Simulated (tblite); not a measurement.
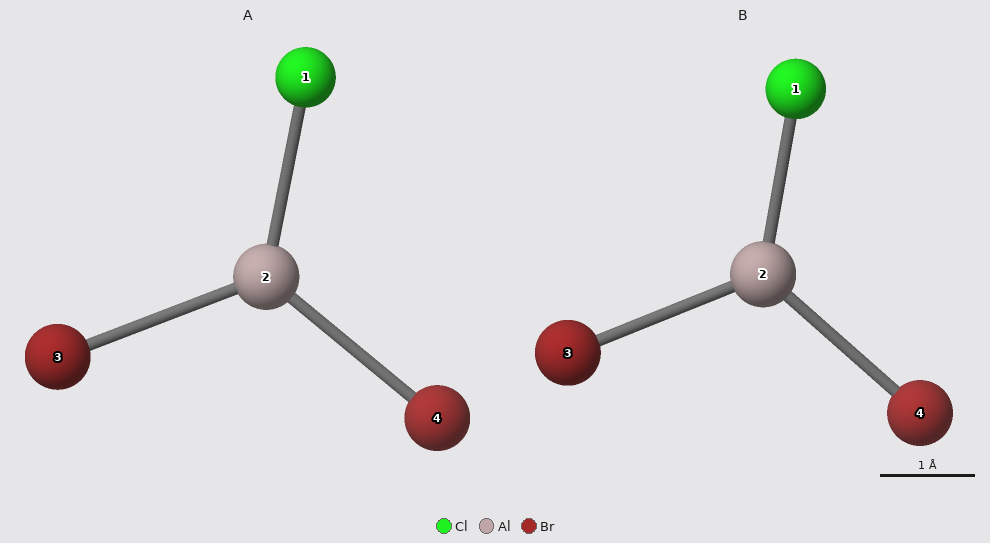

Two geometries of AlBr2Cl, drawn at one scale. One is the start of a relaxation, the other its converged end. The picture is a ball-and-stick view, seen face on.

Level of theory: tblite 0.8.0, GFN2-xTB geometry optimisation, gas phase. 

Q: Which one is relaxed?

A: Structure B is the relaxed one. Over 15 geometry steps the energy falls by 47.0 kJ/mol. The atom that moves furthest after the best rigid fit is Br3 (0.17 Å). By element the largest moves are Br 0.17 Å, Cl 0.14 Å, Al 0.11 Å. Some distances before and after: Cl1–Al2 2.190 → 2.015 Å, Al2–Br3 2.395 → 2.249 Å, Al2–Br4 2.372 → 2.249 Å. Bond angles that change, for instance: Cl1–Al2–Br4 118.5° → 121.7°, Br3–Al2–Br4 119.6° → 116.6°.

The GFN2-xTB geometry optimisation behind this (4 atoms in its input) took 0.06 s on one thread of Arm Neoverse V2, with a peak memory of 0.17 GiB. The host was shared with other jobs.
